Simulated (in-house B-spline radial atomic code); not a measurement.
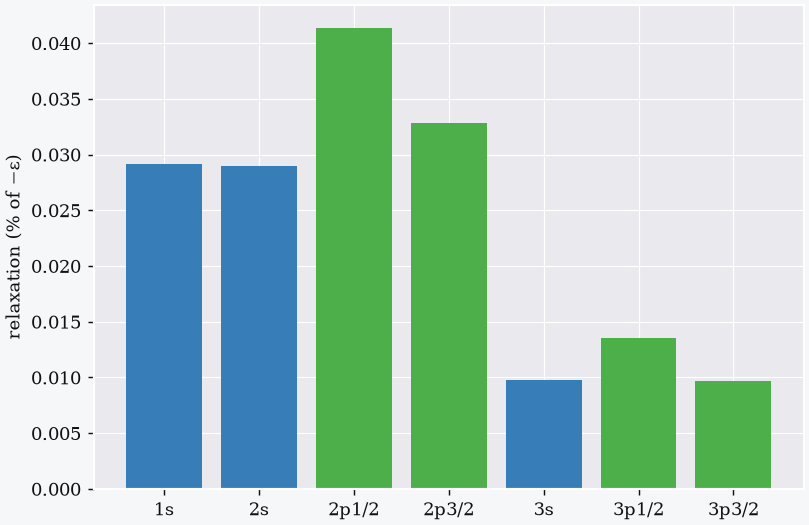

The Sg⁸⁷⁺ ion in the configuration [Ar] 3d1 (open shells shared over both j by 2j + 1). Computed with an in-house B-spline radial code: Dirac-Hartree-Fock, average of configuration, Fermi nucleus, basis-set limit. One electron is taken from each of the shells shown in turn, and the ion is relaxed; bars are coloured by l. The plot shows the relaxation energy, Koopmans' value −ε less the difference of self-consistent energies, as a share of −ε.

Q: Read the relaxation energies.

A: Among the shells shown the largest bar is that of 2p1/2. 1s: −ε = 174.4 keV, relaxed 174.4 keV, relaxation 50.8 eV (0.029 %); 2s: −ε = 41.16 keV, relaxed 41.15 keV, relaxation 11.9 eV (0.029 %); 2p1/2: −ε = 40.21 keV, relaxed 40.20 keV, relaxation 16.6 eV (0.041 %); 2p3/2: −ε = 32.12 keV, relaxed 32.11 keV, relaxation 10.5 eV (0.033 %); 3s: −ε = 15.99 keV, relaxed 15.99 keV, relaxation 1.56 eV (0.0097 %); 3p1/2: −ε = 15.60 keV, relaxed 15.60 keV, relaxation 2.11 eV (0.014 %); 3p3/2: −ε = 13.43 keV, relaxed 13.43 keV, relaxation 1.30 eV (0.0097 %).

Cost: 8 timed runs behind this took 0.32 to 0.43 s of wall time each (median 0.32 s), on one thread (processor not recorded).
